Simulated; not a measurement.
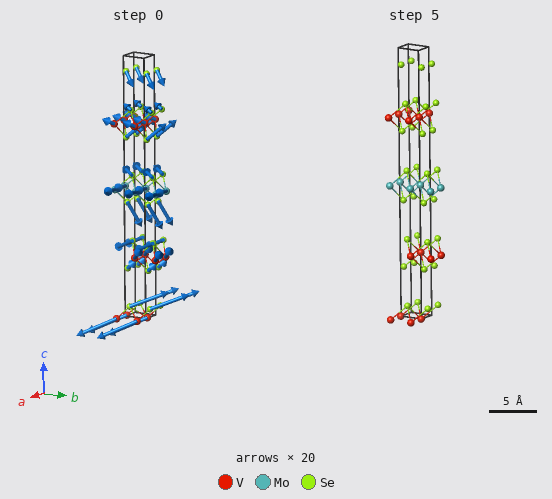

The structure of solid V3MoSe8 (a generated structure, set up in P1) (coarse preliminary run) before (left) and after (right) a relaxation, at one scale. The blue arrows give the displacements (the part carried along by the change of the cell is left out), magnified 20 times.

The picture is a ball-and-stick view of the cell of the calculation, reduced to other axes, repeated 2 × 2 × 1 with one cell outlined, seen slightly off an axis. Lengths and directions refer to the drawn axes.

Computed with an electronic-structure code, DFT PBE, scalar-relativistic, plane waves, PAW. Set-up: plane-wave cutoff 420 eV; k-point mesh 6 × 6 × 1; occupations gaussian; smearing width 0.2 eV; collinear spin; cell and atoms relaxed; force threshold 0.025 eV/Å; at most 60 steps.

Summarise the run.

The largest move relative to the cell is that of a V atom, 0.24 Å in a general direction near [2 −3 0]. By element the largest moves are V 0.24 Å, Se 0.22 Å, Mo 0.19 Å. The volume changes by +2.4 %, with a 3.319 → 3.324 Å (+0.2 %), b 3.338 → 3.325 Å (−0.4 %), c 28.080 → 28.927 Å (+3.0 %), α 88.9° → 89.9°, β 88.9° → 89.6°, γ 60.3° → 60.0°. Among the contacts that change: Se–V 2.067 → 2.489 Å, Mo–Se 2.254 → 2.566 Å, Mo–Se 2.297 → 2.567 Å, Se–V 2.741 → 2.489 Å. Among the angles between lasting bonds that change: Se–V–Se 163.0° → 180.0°, Se–V–Se 164.7° → 180.0°, Se–V–Se 82.3° → 96.2°. The space group stays P1 (No. 1). Over 4 accepted moves (5 points after the start) the energy falls by 182 meV per atom. Largest force component: 4.5 eV/Å at the start, 0.022 eV/Å at the end. The pressure goes from 7.97 to −0.04 GPa. At 1 point the geometry stayed and the basis and grid were re-selected for the new cell (energy shift of 0.1 meV per atom at most each time).

Limits of the set-up: without a dispersion correction the spacing of layers or molecules that only dispersion holds together is unreliable.

The PBE cell relaxation behind this (12 atoms in its input) took 9.4 min of wall time on 4 threads of Arm Neoverse V2, with a peak memory of 1.5 GiB. The command was `dft run input.yaml --threads 4 --pin off --max-ram 8192MiB --backend cpu --events-out ev --progress --plain --runs-dir out`. The host was shared, and the program was a development build.
